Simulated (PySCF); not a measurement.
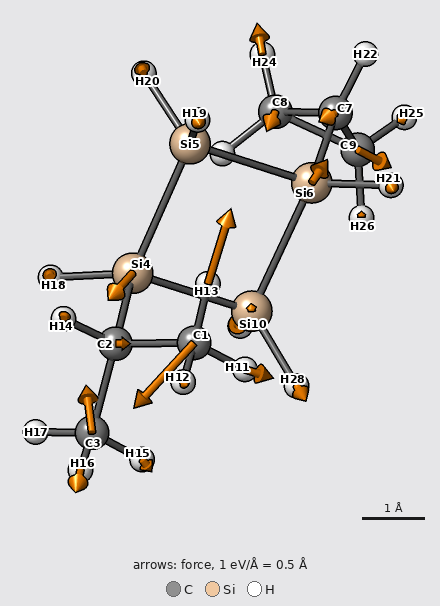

Starting geometry of C6H18Si4 with the computed forces as orange arrows. The picture is a ball-and-stick view, seen from a free direction.

The start comes from GFN2-xTB. Its atoms were then displaced at random by about 0.01 Å.

Level of theory: PBE0-D3(BJ)/def2-SVP geometry optimisation, gas phase (PySCF 2.14.0, density-fitted response routines). 

> What follows when this structure is relaxed?

It isn't relaxed: the largest force vector, on a C atom, is 2.97 eV/Å. The final displacements have little in common with the starting forces (cosine between the two patterns 0.02). Over 17 geometry steps the energy falls by 11.5 kcal/mol. An H atom moves most after the best rigid fit: 1.30 Å. Largest moves by element: H 1.30 Å, Si 0.79 Å, C 0.51 Å. Among the contacts that change: C–H 1.034 → 1.102 Å, C–Si 1.959 → 1.908 Å, H–Si 1.461 → 1.498 Å, C–H 1.068 → 1.103 Å. Among the angles between lasting bonds that change: Si–Si–H 118.5° → 109.9°, C–Si–H 102.2° → 109.9°, C–Si–H 103.9° → 111.2°. Among other motions, torsion angles change about Si–Si by about 30°, Si–Si by about 25°, Si–Si by about 20°. Cost: 12 min on 1 thread of Arm Neoverse V2 (shared host).
